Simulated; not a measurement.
## Abstraction of Cl: CH2BrCl + C4H9 → CH2Br + C4H9Cl

Species: CH2BrCl (bromochloromethane) `ClCBr`, singlet; C4H9 (1-butyl radical) `[CH2]CCC`, doublet; CH2Br `[CH2]Br`, doublet; C4H9Cl (1-chlorobutane) `CCCCCl`, singlet. A radical takes Cl: the energy is the difference in strength between two C–Cl bonds in different surroundings.

Shapes, held fixed at every level: PBE0-D4/def2-TZVP. Flexible molecules stand in one conformer, not always the lowest. Programs: an electronic-structure code. The zero-point and thermal change to 298 K, harmonic and unscaled (PBE0-D4/def2-TZVP), is +1.5 kJ/mol.

```tsv
level	kind	ΔH(298 K) (kJ/mol)
HF/def2-SVP	Hartree–Fock	-25.1
PBE-D4/def2-TZVPP	GGA	-21.5
r2SCAN-D4/def2-TZVPP	meta-GGA	-21.4
B3LYP-D4/def2-TZVPP	global hybrid	-21.9
wB97M-V/def2-TZVPP	range-separated hybrid	-23.5
wB97X-V/def2-TZVPP	range-separated hybrid	-25.2
MP2/def2-TZVPP	perturbation theory	-22.2
```

MP2/def2-TZVPP gives ΔH(298 K) = -22.2 kJ/mol; the levels span -25.2 to -21.4. The median of the levels is -22.2. No measured value is set beside it here. Open shells run unrestricted unless RO is named. Relativity is left out for Br unless named. Correlated rows may include outer-core shells of Br, which these sets cover unevenly.

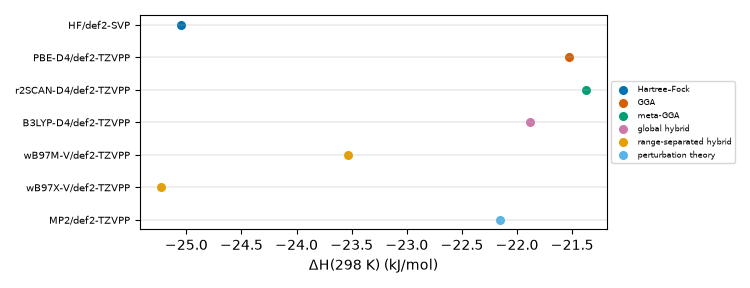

The values of the table, level by level.

Cost: 32 timed runs behind this (inputs of 4 to 14 atoms) took 0.6 s to 2.7 min of wall time each (median 4.6 s), on 2 to 4 threads of various Arm Neoverse and Intel Xeon processors (where recorded). Some hosts were shared, so the times are rough. The program was a development build.
